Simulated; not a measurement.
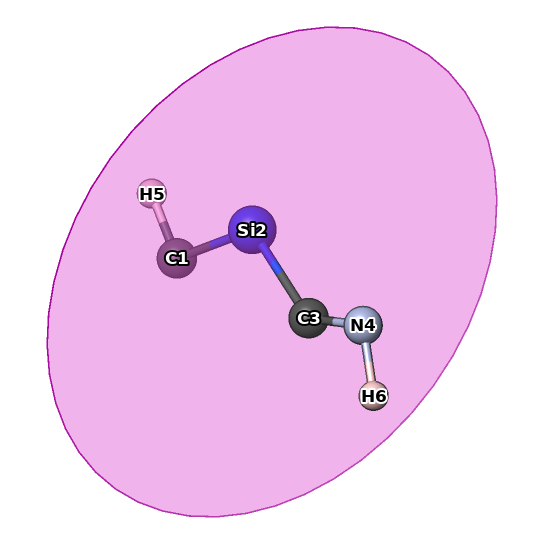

A disc through the centre of mass is drawn in. Distant atoms are faded towards the background colour. Charge −1, singlet. The computed structure is the end point of a PBE0-D4/def2-TZVPD optimisation. No frequency run is at hand to confirm it as a minimum.

### Is the plane of the disc a mirror plane of the structure?

No. The point group is Cs, with 1 mirror plane, and this plane isn't one of its mirror planes.

Cost: the PBE0-D4/def2-TZVPD run behind this (6 atoms in its input) took 22 s of wall time on 2 threads of Intel Xeon 6975P-C. The host was shared with other jobs. The program was a development build.
